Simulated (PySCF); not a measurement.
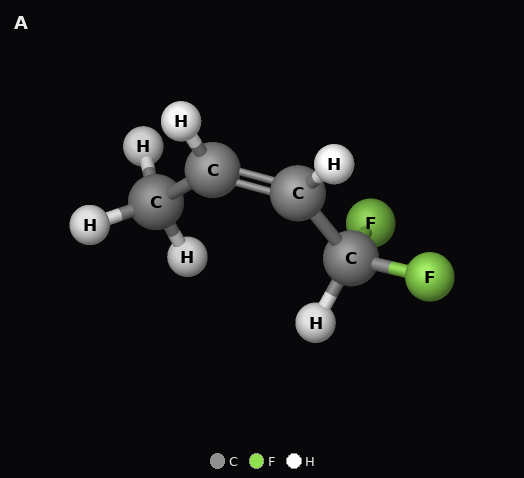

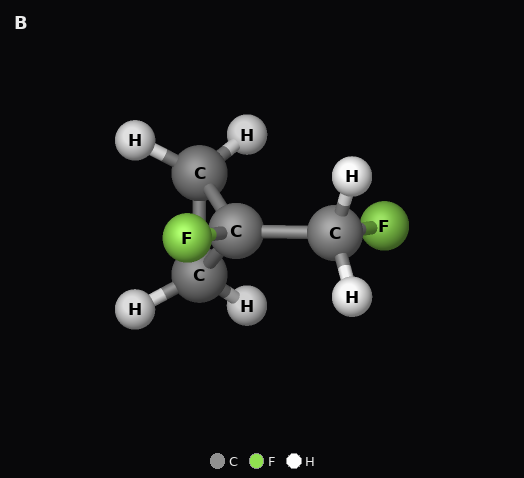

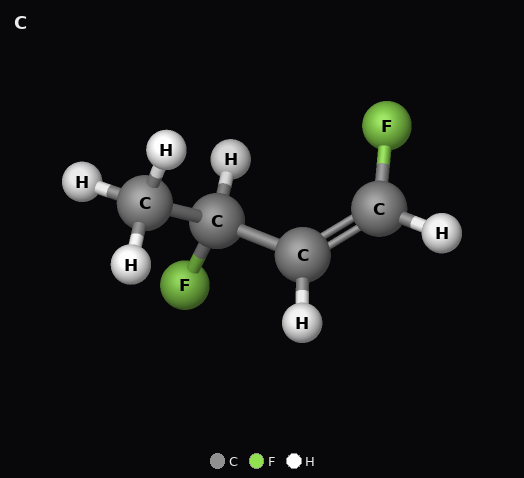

3 stationary structures of one formula. Geometries: PBE0-D3(BJ)/def2-SVP. Electronic energies: PBE0-D3(BJ)/def2-SVP (PySCF 2.14.0), without zero-point energy. No frequency run is at hand to confirm each as a minimum. Each is one conformer, not always the lowest.

Question: Rank them by energy, lowest first.

Answer: A is lowest; C lies 0.217 eV above it, B lies 0.394 eV above it. A is `C/C=C\C(F)F`, B is `FCC1(F)CC1`, C is `C[C@H](F)/C=C\F`.

Run times: 3 timed runs behind this (PBE0-D3(BJ)/def2-SVP geometry optimisation) took 33 to 58 s of wall time each, on one thread of Arm Neoverse V2 or Intel Xeon Platinum 8488C. Shared hosts.
